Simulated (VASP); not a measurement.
## GdCd2 with PBEsol + U: from relaxation to properties

What structure does GdCd2 take at this level, and what are its properties? The steps: magnetic order: ferromagnetic, magnetic order: antiferromagnetic, q = (0, 0, 1/2), magnetic order: antiferromagnetic, q = (1/2, 1/2, 1/2), magnetic order: antiferromagnetic, q = (1/2, 1/2, 0), the orders side by side, relaxing cell and atoms (PBEsol + U), second relaxation, density, ELF and potential (PBEsol + U), band structure (PBEsol + U), density of states (PBEsol + U), vibrations at Γ (PBEsol + U) and independent-particle dielectric function (PBEsol + U). The start is a computed cell from the Materials Project.

Method: PBEsol, DFT+U (Gd f 5 eV), spin-polarised from a ferromagnetic start (one magnetic atom a cell); plane waves and PAW (Gd, Cd), in the first sound run; inputs show where later runs differ, in VASP 6.6.1.

### 1. Set-up

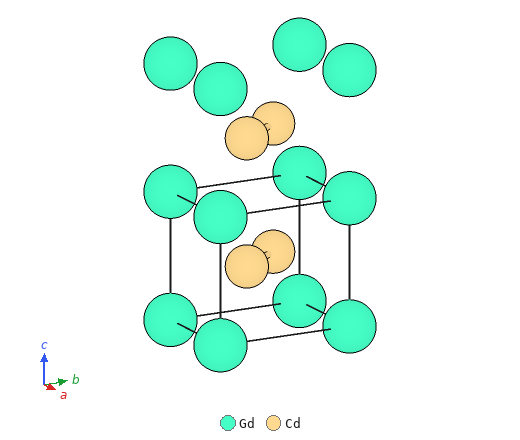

The starting structure, seen slightly off an axis (gadolinium teal, cadmium orange). 1×1×2 cells are drawn. Some periodic images of atoms are drawn too.

Coordinates:

```xyz
3
Lattice="4.9646 0.0000 0.0000 -2.4823 4.2995 0.0000 0.0000 0.0000 3.4808" Properties=species:S:1:pos:R:3 pbc="T T T"
Gd    0.0000    0.0000    0.0000
Cd    2.4823    1.4332    1.7404
Cd    0.0000    2.8663    1.7404
```

### 2. Magnetic order: ferromagnetic

The properties of a magnet depend on its order, so a few collinear patterns are compared first on the cell as listed, beginning with all moments parallel. PBEsol restores the gradient expansion of exchange and is tuned for the cells of solids. A Hubbard U penalises fractional filling of the localised shell, which semilocal functionals favour.

INCAR

```
SYSTEM = GdCd2
PREC = Accurate
ENCUT = 450
EDIFF = 1E-06
NELM = 150
ISMEAR = 1
SIGMA = 0.2
LREAL = .FALSE.
ALGO = Normal
GGA = PS
NBANDS = 33
ISPIN = 2
MAGMOM = 7 0 0
LDAU = .TRUE.
LDAUTYPE = 2
LDAUL = 3 -1
LDAUU = 5 0
LDAUJ = 0 0
LDAUPRINT = 1
LASPH = .TRUE.
LMAXMIX = 6
AMIX = 0.2
BMIX = 1E-04
AMIX_MAG = 0.8
BMIX_MAG = 1E-04
LORBIT = 11
LWAVE = .FALSE.
LCHARG = .FALSE.
KPAR = 8
ISIF = 2
```

POSCAR

```
GdCd2
1.0
    4.9646396048      0.0000000000      0.0000000000
   -2.4823198024      4.2995040184      0.0000000000
    0.0000000000      0.0000000000      3.4808024000
Gd Cd
1 2
Direct
    0.0000000000      0.0000000000      0.0000000000
    0.6666666700      0.3333333300      0.5000000000
    0.3333333300      0.6666666700      0.5000000000
```

KPOINTS

```
Automatic mesh
0
Gamma
5 5 7
0 0 0
```

PAW data sets: Gd and Cd (PBE family, release 64).

The run is started by

```
$ mpirun -np 8 vasp_std
```

Output:

```text
[banner, memory and clock lines left out]
running    8 mpi-ranks, on    1 nodes
 distrk:  each k-point on    1 cores,    8 groups
 distr:  one band on    1 cores,    1 groups

 POSCAR found type information on POSCAR GdCd
 POSCAR found :  2 types and       3 ions
|                                                                             |
|           W    W    AA    RRRRR   N    N  II  N    N   GGGG   !!!           |
|           W    W   A  A   R    R  NN   N  II  NN   N  G    G  !!!           |
|           W    W  A    A  R    R  N N  N  II  N N  N  G       !!!           |
|           W WW W  AAAAAA  RRRRR   N  N N  II  N  N N  G  GGG   !            |
|           WW  WW  A    A  R   R   N   NN  II  N   NN  G    G                |
|           W    W  A    A  R    R  N    N  II  N    N   GGGG   !!!           |
|                                                                             |
|     For optimal performance we recommend to set                             |
|       NCORE = 2 up to number-of-cores-per-socket                            |
|     NCORE specifies how many cores store one orbital (NPAR=cpu/NCORE).      |
|     This setting can greatly improve the performance of VASP for DFT.       |
|     The default, NCORE=1 might be grossly inefficient on modern             |
|     multi-core architectures or massively parallel machines. Do your        |
|     Unfortunately you need to use the default for GW and RPA                |
|     calculations (for HF NCORE is supported but not extensively tested      |
|     yet).                                                                   |
|                                                                             |

|                                                                             |
|               ----> ADVICE to this user running VASP <----                  |
|                                                                             |
|     You enforced a specific xc type in the INCAR file but a different       |
|     [... a line on the potential file left out ...]
|     I HOPE YOU KNOW WHAT YOU ARE DOING!                                     |
|                                                                             |

 LDA part: xc-table for (Slater+PW92), standard interpolation
 POSCAR, INCAR and KPOINTS ok, starting setup
 FFT: planning ... GRIDC
 FFT: planning ... GRID_SOFT
 FFT: planning ... GRID
 WAVECAR not read
 entering main loop
       N       E                     dE             d eps       ncg     rms          rms(c)
DAV:   1     0.286880652516E+03    0.28688E+03   -0.15729E+04  3852   0.552E+03
DAV:   2     0.237391279987E+02   -0.26314E+03   -0.23478E+03  3777   0.533E+02
DAV:   3    -0.751341375489E+01   -0.31253E+02   -0.30517E+02  3825   0.132E+02
DAV:   4    -0.102896290842E+02   -0.27762E+01   -0.27594E+01  5072   0.296E+01
DAV:   5    -0.103938400090E+02   -0.10421E+00   -0.10389E+00  4428   0.662E+00    0.408E+01
DAV:   6    -0.149474071388E+02   -0.45536E+01   -0.34030E+00  3934   0.471E+01    0.289E+01
DAV:   7    -0.152077294790E+02   -0.26032E+00   -0.87690E-01  4288   0.145E+01    0.313E+01
DAV:   8    -0.152141408174E+02   -0.64113E-02   -0.56501E-02  3552   0.122E+00    0.333E+01
DAV:   9    -0.151977142434E+02    0.16427E-01   -0.36137E-02  4214   0.396E+00    0.301E+01
DAV:  10    -0.151933507059E+02    0.43635E-02   -0.46050E-02  4599   0.386E+00    0.227E+01
DAV:  11    -0.151974992786E+02   -0.41486E-02   -0.18104E-02  3904   0.154E+00    0.117E+01
DAV:  12    -0.151958123701E+02    0.16869E-02   -0.15171E-02  4046   0.551E+00    0.431E+00
DAV:  13    -0.151957839881E+02    0.28382E-04   -0.64291E-03  4583   0.163E+00    0.882E-01
DAV:  14    -0.151957931005E+02   -0.91124E-05   -0.12386E-03  4006   0.837E-01    0.318E-01
DAV:  15    -0.151957810526E+02    0.12048E-04   -0.22089E-04  4423   0.304E-01    0.170E-01
DAV:  16    -0.151957868437E+02   -0.57911E-05   -0.38981E-05  4286   0.452E-02    0.545E-02
DAV:  17    -0.151957874370E+02   -0.59337E-06   -0.32656E-06  3503   0.484E-02
   1 F= -.15195787E+02 E0= -.15195189E+02  d E =-.179522E-02  mag=     7.5862
```

Run time: 29 s. Hardware: 8 MPI ranks of Intel Xeon Platinum 8259CL at 2.50GHz (Skylake/Cascade Lake), shared host; peak memory 2.1 GiB; 3.3 min of CPU time.

Lines that name or quote the potential files are left out of all logs, and their timing lines are given in words.

OUTCAR, selected parts (step 2):

```text
ion  position               nearest neighbor table
   1  0.000  0.000  0.000-   2 3.35   3 3.35   2 3.35   3 3.35   2 3.35   2 3.35   3 3.35   3 3.35
                             2 3.35   2 3.35   3 3.35   3 3.35
   2  0.667  0.333  0.500-   3 2.87   3 2.87   3 2.87   1 3.35   1 3.35   1 3.35   1 3.35   1 3.35
                             1 3.35
   3  0.333  0.667  0.500-   2 2.87   2 2.87   2 2.87   1 3.35   1 3.35   1 3.35   1 3.35   1 3.35
                             1 3.35

  LATTYP: Found a hexagonal cell.
 ALAT       =     4.9646396048
 C/A-ratio  =     0.7011188479

 Subroutine GETGRP returns: Found 24 space group operations
 (whereof 24 operations were pure point group operations)

The static configuration has the point symmetry D_6h.

 Found     20 irreducible k-points:

   k-points           NKPTS =     20   k-points in BZ     NKDIM =     20   number of bands    NBANDS=     33

   dimension x,y,z NGX =    36 NGY =   36 NGZ =   24
   dimension x,y,z NGXF=    72 NGYF=   72 NGZF=   48

   ENCUT  =  450.0 eV  33.07 Ry    5.75 a.u.   8.59  8.59  6.02*2*pi/ulx,y,z

   NELECT =      42.0000    total number of electrons

 k-points in reciprocal lattice and weights: Automatic mesh
   0.00000000  0.00000000  0.00000000       0.006
   0.20000000 -0.00000000  0.00000000       0.034
   0.40000000  0.00000000  0.00000000       0.034
   0.20000000  0.20000000  0.00000000       0.034
   0.40000000  0.20000000  0.00000000       0.034
   0.00000000  0.00000000  0.14285714       0.011
   0.20000000 -0.00000000  0.14285714       0.069
   0.40000000  0.00000000  0.14285714       0.069
   0.20000000  0.20000000  0.14285714       0.069
[...]
0.20000000  0.20000000  0.42857143       0.069
   0.40000000  0.20000000  0.42857143       0.069

atom =   1  type =  1  l = 3

 onsite density matrix

spin component  1

  0.9899  0.0000  0.0000  0.0000 -0.0000  0.0000  0.0000
  0.0000  0.9901 -0.0000 -0.0000 -0.0000  0.0000 -0.0000
  0.0000 -0.0000  0.9900  0.0000 -0.0000 -0.0000  0.0000
  0.0000 -0.0000  0.0000  0.9893 -0.0000  0.0000  0.0000
 -0.0000 -0.0000 -0.0000 -0.0000  0.9900 -0.0000  0.0000
  0.0000  0.0000 -0.0000  0.0000 -0.0000  0.9901  0.0000
  0.0000 -0.0000  0.0000  0.0000  0.0000  0.0000  0.9904

spin component  2

  0.0011 -0.0000  0.0000  0.0000 -0.0000 -0.0000 -0.0000
 -0.0000  0.0033  0.0000 -0.0000  0.0000  0.0000  0.0000
  0.0000  0.0000  0.0024 -0.0000  0.0000  0.0000  0.0000
  0.0000 -0.0000 -0.0000  0.0011 -0.0000  0.0000  0.0000
 -0.0000  0.0000  0.0000 -0.0000  0.0024  0.0000  0.0000
 -0.0000  0.0000  0.0000  0.0000  0.0000  0.0033 -0.0000
 -0.0000  0.0000  0.0000  0.0000  0.0000 -0.0000  0.0026

 occupancies and eigenvectors

  o =  0.0011  v =  0.0000  0.0000  0.0000  0.0000  0.0000  0.0000  0.0000  0.0000  0.0000 -0.0000 -1.0000  0.0000  0.0000  0.0000      0.0000  0.0000  0.0000  0.0000  0.0000  0.0000  0.0000  0.0000  0.0000  0.0000  0.0000  0.0000  0.0000  0.0000
  o =  0.0011  v =  0.0000  0.0000  0.0000  0.0000  0.0000  0.0000  0.0000  1.0000  0.0000 -0.0000  0.0000  0.0000  0.0000  0.0000      0.0000  0.0000  0.0000  0.0000  0.0000  0.0000  0.0000  0.0000  0.0000  0.0000  0.0000  0.0000  0.0000  0.0000
  o =  0.0024  v =  0.0000  0.0000  0.0000  0.0000  0.0000  0.0000  0.0000  0.0000  0.0000  0.0012 -0.0000 -1.0000 -0.0000  0.0000      0.0000  0.0000  0.0000  0.0000  0.0000  0.0000  0.0000  0.0000  0.0000  0.0000  0.0000  0.0000  0.0000  0.0000
  o =  0.0024  v =  0.0000  0.0000  0.0000  0.0000  0.0000  0.0000  0.0000  0.0000 -0.0000  1.0000 -0.0000  0.0012 -0.0000 -0.0000      0.0000  0.0000  0.0000  0.0000  0.0000  0.0000  0.0000  0.0000  0.0000  0.0000  0.0000  0.0000  0.0000  0.0000
  o =  0.0026  v =  0.0000  0.0000  0.0000  0.0000  0.0000  0.0000  0.0000  0.0000  0.0000 -0.0000 -0.0000 -0.0000  0.0000 -1.0000      0.0000  0.0000  0.0000  0.0000  0.0000  0.0000  0.0000  0.0000  0.0000  0.0000  0.0000  0.0000  0.0000  0.0000
  o =  0.0033  v =  0.0000  0.0000  0.0000  0.0000  0.0000  0.0000  0.0000  0.0000  0.0322 -0.0000 -0.0000  0.0000 -0.9995 -0.0000      0.0000  0.0000  0.0000  0.0000  0.0000  0.0000  0.0000  0.0000  0.0000  0.0000  0.0000  0.0000  0.0000  0.0000
  o =  0.0033  v =  0.0000  0.0000  0.0000  0.0000  0.0000  0.0000  0.0000  0.0000 -0.9995 -0.0000 -0.0000 -0.0000 -0.0322 -0.0000      0.0000  0.0000  0.0000  0.0000  0.0000  0.0000  0.0000  0.0000  0.0000  0.0000  0.0000  0.0000  0.0000  0.0000
  o =  0.9893  v = -0.0000  0.0000  0.0000 -1.0000 -0.0000  0.0000 -0.0000  0.0000  0.0000  0.0000  0.0000  0.0000  0.0000  0.0000      0.0000  0.0000  0.0000  0.0000  0.0000  0.0000  0.0000  0.0000  0.0000  0.0000  0.0000  0.0000  0.0000  0.0000
  o =  0.9899  v =  1.0000 -0.0000 -0.0000 -0.0000  0.0000 -0.0000 -0.0000  0.0000  0.0000  0.0000  0.0000  0.0000  0.0000  0.0000      0.0000  0.0000  0.0000  0.0000  0.0000  0.0000  0.0000  0.0000  0.0000  0.0000  0.0000  0.0000  0.0000  0.0000
  o =  0.9900  v = -0.0000 -0.0000 -0.0000  0.0000 -1.0000  0.0000  0.0000  0.0000  0.0000  0.0000  0.0000  0.0000  0.0000  0.0000      0.0000  0.0000  0.0000  0.0000  0.0000  0.0000  0.0000  0.0000  0.0000  0.0000  0.0000  0.0000  0.0000  0.0000
  o =  0.9900  v = -0.0000  0.0000 -1.0000 -0.0000  0.0000 -0.0000 -0.0000  0.0000  0.0000  0.0000  0.0000  0.0000  0.0000  0.0000      0.0000  0.0000  0.0000  0.0000  0.0000  0.0000  0.0000  0.0000  0.0000  0.0000  0.0000  0.0000  0.0000  0.0000
  o =  0.9901  v = -0.0000 -0.9958 -0.0000  0.0000  0.0000  0.0918  0.0000  0.0000  0.0000  0.0000  0.0000  0.0000  0.0000  0.0000      0.0000  0.0000  0.0000  0.0000  0.0000  0.0000  0.0000  0.0000  0.0000  0.0000  0.0000  0.0000  0.0000  0.0000
  o =  0.9901  v =  0.0000  0.0918  0.0000  0.0000  0.0000  0.9958 -0.0000  0.0000  0.0000  0.0000  0.0000  0.0000  0.0000  0.0000      0.0000  0.0000  0.0000  0.0000  0.0000  0.0000  0.0000  0.0000  0.0000  0.0000  0.0000  0.0000  0.0000  0.0000
  o =  0.9904  v = -0.0000 -0.0000 -0.0000  0.0000 -0.0000 -0.0000 -1.0000  0.0000  0.0000  0.0000  0.0000  0.0000  0.0000  0.0000      0.0000  0.0000  0.0000  0.0000  0.0000  0.0000  0.0000  0.0000  0.0000  0.0000  0.0000  0.0000  0.0000  0.0000

 average (electrostatic) potential at core
       1 -43.4293       2 -38.9339       3 -38.9339

 E-fermi :   2.7723

 spin component 1
 k-point     1 :       0.0000    0.0000    0.0000
  band No.  band energies     occupation
    ...
     21      -4.9893      1.00000
     22      -4.7097      1.00000
     23       1.6459      1.00000
     24       1.6459      1.00000
     25       2.0140      1.00000
     26       4.0497     -0.00000
     27       6.0844     -0.00000
     28       6.0844     -0.00000
     29       6.4916     -0.00000
     30       6.4916     -0.00000
    ...

 k-point     2 :       0.2000   -0.0000    0.0000
  band No.  band energies     occupation
    ...
     21      -4.9855      1.00000
     22      -4.3095      1.00000
     23       0.4267      1.00000
     24       1.8253      1.00000
     25       1.9267      1.00000
     26       5.0958     -0.00000
     27       5.6221     -0.00000
     28       5.6719     -0.00000
     29       5.7444     -0.00000
     30       6.0905     -0.00000
    ...

 k-point     3 :       0.4000    0.0000    0.0000
  band No.  band energies     occupation
    ...
     21      -4.9768      1.00000
     22      -3.1182      1.00000
     23      -1.3889      1.00000
     24       1.6734      1.00000
     25       2.2462      1.00063
     26       4.0815     -0.00000
     27       4.5808     -0.00000
     28       5.2411     -0.00000
     29       6.1003     -0.00000
     30       8.0044      0.00000
    ...

 k-point     4 :       0.2000    0.2000    0.0000
  band No.  band energies     occupation
    ...
     21      -4.9769      1.00000
     22      -3.5016      1.00000
     23      -0.5727      1.00000
     24       0.7876      1.00000
     25       2.5853      1.01698
     26       4.3367     -0.00000
     27       4.9879     -0.00000
     28       5.3770     -0.00000
     29       5.9946     -0.00000
     30       7.6997      0.00000
    ...

 k-point     5 :       0.4000    0.2000    0.0000
  band No.  band energies     occupation
    ...
     20      -4.9771      1.00000
     21      -4.9752      1.00000
     22      -2.1091      1.00000
     23      -1.9422      1.00000
     24       0.1249      1.00000
     25       2.8972      0.06925
     26       4.3588     -0.00000
     27       4.3714     -0.00000
     28       5.3566     -0.00000
     29       5.8605     -0.00000
    ...

 k-point     6 :       0.0000    0.0000    0.1429
  band No.  band energies     occupation
    ...
     21      -5.0027      1.00000
     22      -4.3800      1.00000
     23       1.9637      1.00000
     24       1.9637      1.00000
     25       2.4315      1.01838
     26       4.2471     -0.00000
     27       4.7555     -0.00000
     28       4.7555     -0.00000
     29       6.3007     -0.00000
     30       7.9838      0.00000
    ...

  Total       -1.1647581     -1.1647581     -1.3759817      0.0000000      0.0000000      0.0000000
  in kB      -25.1166010    -25.1166010    -29.6713820      0.0000000      0.0000000      0.0000000
  external PRESSURE =     -26.6348613 kB  Pullay stress =       0.0000000 kB

  energy-cutoff  :      450.00
  volume of cell :       74.30
      direct lattice vectors                 reciprocal lattice vectors
     4.964639605  0.000000000  0.000000000     0.201424490  0.116292483  0.000000000
    -2.482319802  4.299504018  0.000000000     0.000000000  0.232584967  0.000000000
     0.000000000  0.000000000  3.480802400     0.000000000  0.000000000  0.287290080

 POSITION                                       TOTAL-FORCE (eV/Angst)
 -----------------------------------------------------------------------------------
      0.00000      0.00000      0.00000         0.000000      0.000000      0.000000
      2.48232      1.43317      1.74040         0.000000      0.000000      0.000000
     -0.00000      2.86634      1.74040        -0.000000     -0.000000      0.000000
 -----------------------------------------------------------------------------------
    total drift:                               -0.000000      0.000000      0.000000

  FREE ENERGIE OF THE ION-ELECTRON SYSTEM (eV)
  ---------------------------------------------------
  free  energy   TOTEN  =       -15.1957874370 eV

  energy  without entropy=      -15.1939922158  energy(sigma->0) =      -15.19518903

 total charge
# of ion       s       p       d       f       tot
--------------------------------------------------
    1        2.038   5.578   0.560   6.940  15.116
    2        0.560   0.372   9.438   0.000  10.370
    3        0.560   0.372   9.438   0.000  10.370
--------------------------------------------------
tot          3.157   6.322  19.436   6.940  35.856

 magnetization (x)
# of ion       s       p       d       f       tot
--------------------------------------------------
    1        0.004  -0.067   0.190   6.908   7.035
    2       -0.012   0.012   0.005   0.000   0.006
    3       -0.012   0.012   0.005   0.000   0.006
--------------------------------------------------
tot         -0.020  -0.042   0.200   6.908   7.047

[... 6 further parts left out ...]
```

The k-mesh is coarse for a metal. The PAW data sets were made with PBE, which is usual practice but a small mismatch for other functionals. At this level the cell is under a tension of 2.7 GPa, so at these settings it is away from equilibrium.

This step gave:

- SCF cycles: 17
- electrons: 42
- bands: 33
- irreducible k-points: 20
- symmetry operations: 24
- free energy (TOTEN): -15.20 eV
- energy at zero smearing: -15.20 eV
- Fermi energy: 2.772 eV
- pressure: -2.663 GPa
- moment of the cell, from the last line of the log: 7.586 μB
- metallic: yes

Spin moment in the PAW sphere by atom:

| atom | spin moment in the PAW sphere (μB) |
| --- | --- |
| Gd1 | 7.04 |
| Cd2 | 0.01 |
| Cd3 | 0.01 |

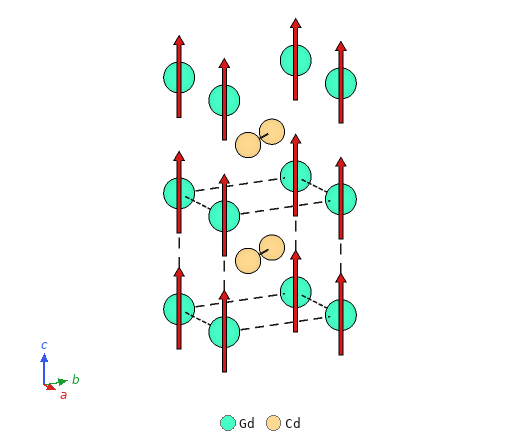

Spin moment in the PAW sphere as arrows, the longest 7.04 μB. Up and down stand for the sign. Arrows give size and sign along the axis of quantisation, drawn up and down the page. 1×1×2 cells are drawn. Some periodic images of atoms are drawn too.

The run ends ferromagnetic with a largest moment of 7.04 μB, and the mesh shows no gap.

[end of part 1 of 11]

[Lines on the potential files, build, host, timing and source positions are cut from VASP's logs without a mark.]

[Logs are printed without paths, hosts, clocks, repeated set-up lines and the standing remarks that a program may print on its own settings, such as how far it seeks lower states.]

[Hosts, paths, dates, database ids (printed as entryN), source tags and the programs' standing remarks are cut or masked in the printed files.]

[A measured line is paired with the nearest computed mode of its activity, which favours agreement.]

[In band tables of VASP the shares of atoms and orbitals are scaled to a sum of 1 inside the atoms' spheres.]
